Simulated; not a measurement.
CH3F2NSi

```xyz
8

F     2.0476   -1.3731    1.1877
C     0.9845   -0.9624    0.5720
F     0.3077   -2.0239    0.2162
N     0.6927    0.1997    0.3739
Si   -0.6968    0.8772   -0.4330
H    -0.6226    2.3375   -0.3086
H    -0.6820    0.4983   -1.8567
H    -1.9390    0.3896    0.1924
```

Theory: RHF/6-31G*.

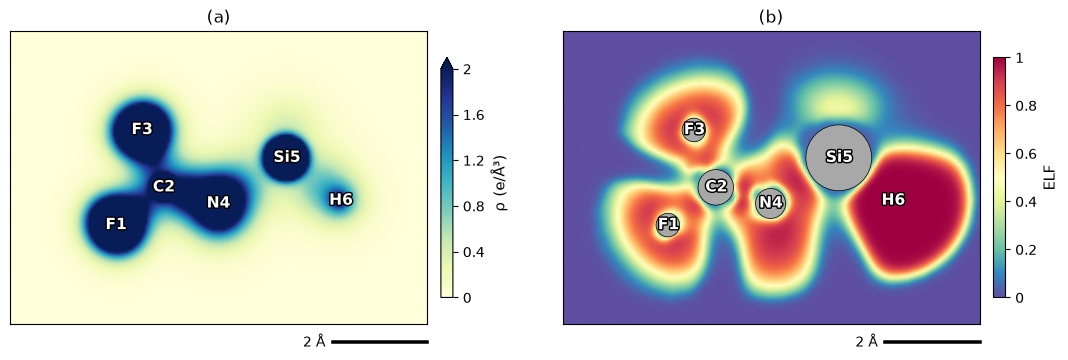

Figure 1. (a) electron density; (b) ELF on the plane of atoms N4, Si5 and H6. Grey discs cover the atomic cores in the ELF map.

> What does the map show?

The plane passes through F, C, N, Si and H nuclei. C–N (1.21 Å): ρ is about 3.2 e/Å³ halfway; the ELF peaks at about 0.90 between the atoms: a short, multiple covalent bond. C–F (1.30 Å): ρ is about 2.7 e/Å³ halfway; the ELF peaks at about 0.90 between the atoms: a shared but strongly polarised pair. Si–N (1.74 Å): ρ at the midpoint is about 1.1 e/Å³; the ELF peaks at about 0.95 between the atoms (a polar covalent bond). Si–H (1.47 Å): ρ at the midpoint is about 0.83 e/Å³; the ELF climbs to about 1 towards the hydrogen, as it does in any bond to H. The ELF also peaks beside F1, N4 and F3, away from the bonds: lone-pair regions.

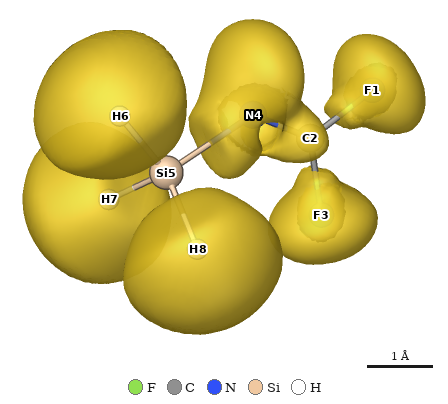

Figure 2. Isosurface of the ELF at 0.75 (yellow), seen at a tilt. Only the valence region is drawn (cores and ρ < 0.01 e/Å³ removed).

> Describe the localisation domains.

At this value the surface marks out three regions around hydrogen nuclei, two regions on F in which the atom's valence shell and bonds are merged and one region on N in which the atom's valence shell and bonds are merged.

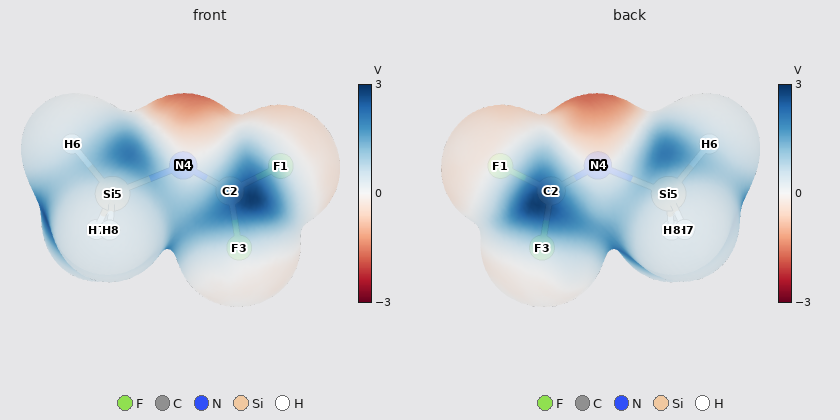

Figure 3. The molecular electrostatic potential painted on the density surface at 0.004 e/bohr³, seen from the front and from behind; red is negative and blue positive.

> Describe the electrostatic potential map.

The most negative region (about −1.7 V) lies over N4, the most positive (about +2.7 V) over the π face of C2. N4 is a likely acceptor of a hydrogen bond.

Timing: the run behind this (8 atoms in its input) took 18 s on one thread of Intel Xeon Platinum 8488C (Sapphire Rapids), with a peak memory of 0.16 GiB. Launch command: `dft run input.yaml --threads 1 --pin off --max-ram 2048MiB --backend cpu --events-out ev --progress --plain --runs-dir out`. The host was shared, and the program was a development build.
